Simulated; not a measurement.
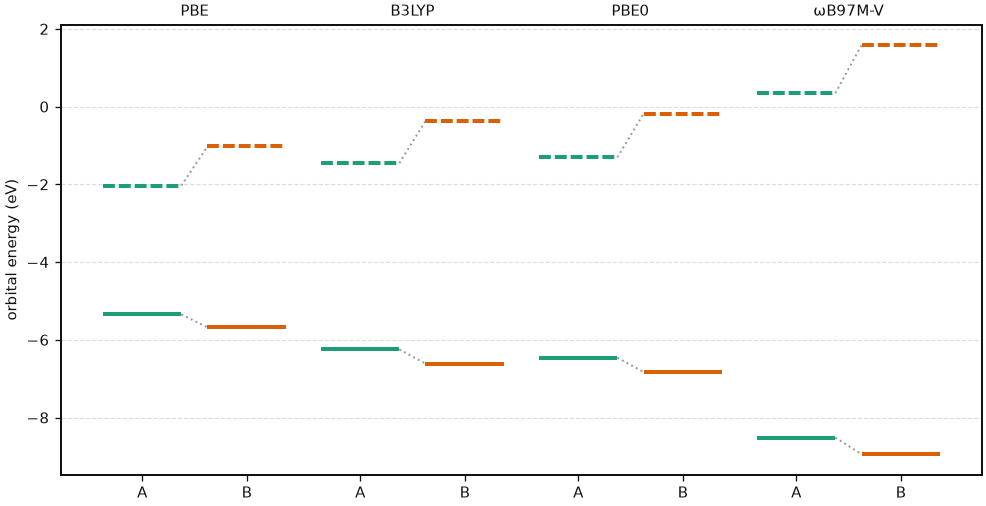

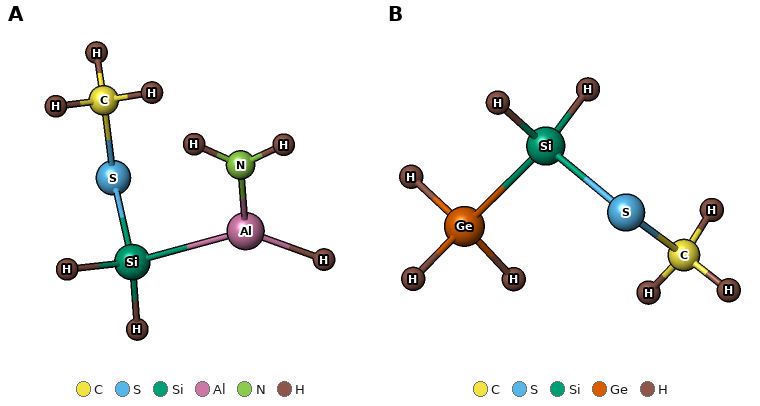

One change: A, CH₈AlNSSi (SMILES CS[SiH2][AlH][NH2]), becomes B, CH₈GeSSi (SMILES CS[SiH2][GeH3]). AlNH₃ (bound through Al) on Si is replaced by GeH₃. HOMO (solid) and LUMO (dashed) computed in def2-TZVPP at PBE0-D4/def2-TZVP geometries, both minima by their frequencies, gas phase. Empty levels above zero depend strongly on the basis.

What does the change do to HOMO and LUMO?

Answer. PBE: the HOMO falls by 0.33 eV, the LUMO rises by 1.01 eV, and the separation goes from 3.31 to 4.66 eV. B3LYP: the HOMO falls by 0.36 eV, the LUMO rises by 1.09 eV, and the separation goes from 4.79 to 6.25 eV. PBE0: the HOMO falls by 0.37 eV, the LUMO rises by 1.12 eV, and the separation goes from 5.16 to 6.64 eV. ωB97M-V: the HOMO falls by 0.43 eV, the LUMO rises by 1.24 eV, and the separation goes from 8.86 to 10.53 eV.

Do the functionals agree on the effect?

Answer. They agree on the direction for both levels; the HOMO shift lies between −0.43 and −0.33 eV and the LUMO shift between 1.01 and 1.24 eV, while the separations themselves differ by up to 5.9 eV between functionals.

Note: one conformer of each flexible molecule.
